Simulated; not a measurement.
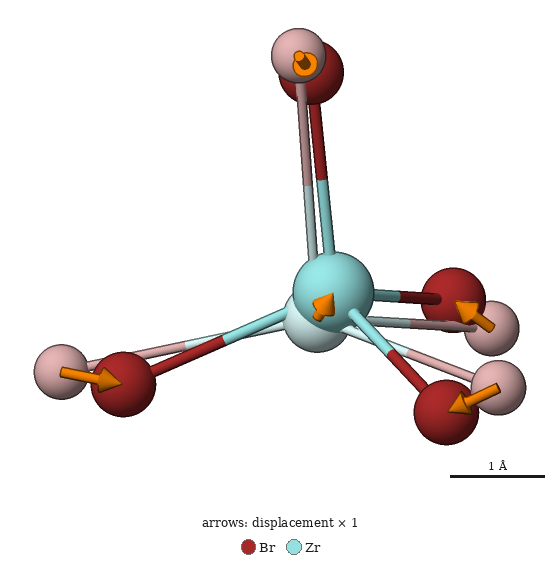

This is a relaxation of ZrBr4 (coarse preliminary run). The starting structure is drawn faded, the final one solid; orange arrows show the displacements, at their true length. The two geometries are superimposed by the best rigid fit.

The picture is a ball-and-stick view, seen from a free direction.

The start comes from a force field.

Method: RKS PBE-D4/def2-SVP.

The input:
```yaml
crystal:
  periodic: [false, false, false]
  atoms:
    - {symbol: Br, position_ang: [-1.226300, -0.876300, 2.393000]}
    - {symbol: Zr, position_ang: [-0.039500, 0.020100, -0.385100]}
    - {symbol: Br, position_ang: [2.596000, -0.740400, 0.654000]}
    - {symbol: Br, position_ang: [-1.847600, -1.254300, -2.138400]}
    - {symbol: Br, position_ang: [0.567300, 2.777300, -0.565000]}
basis:
  gaussian: {orbitals: def2-SVP}
hamiltonian: {xc: pbe, dispersion: d4}
relax: {f_tol: 0.03, max_steps: 200}
```

Command:
```bash
dft run in.yaml --threads 2 --pin off --events-out ev --progress --plain --max-ram 32768MiB --backend cpu
```

### Which element moves most?

Bromine: up to 0.71 Å, against 0.38 Å for zirconium.

### What happened in the run?

Over 5 geometry steps the energy falls by 3.822 eV. Largest force component: 2.6 eV/Å at the start, 0.0033 eV/Å at the end. The largest move after the best rigid fit is that of Br4, 0.71 Å. By element the largest moves are Br 0.71 Å, Zr 0.38 Å. Among the contacts that change: Br1–Zr2 3.151 → 2.481 Å, Zr2–Br3 2.933 → 2.481 Å, Zr2–Br5 2.829 → 2.481 Å, Zr2–Br4 2.823 → 2.482 Å. Among the angles between lasting bonds that change: Br3–Zr2–Br4 132.7° → 109.6°, Br1–Zr2–Br3 87.3° → 109.3°, Br3–Zr2–Br5 94.7° → 109.3°.

A run of the calculation behind this (5 atoms in its input) took 36 s on 2 threads of AMD EPYC 7R13. The host was shared, and the program was a development build.
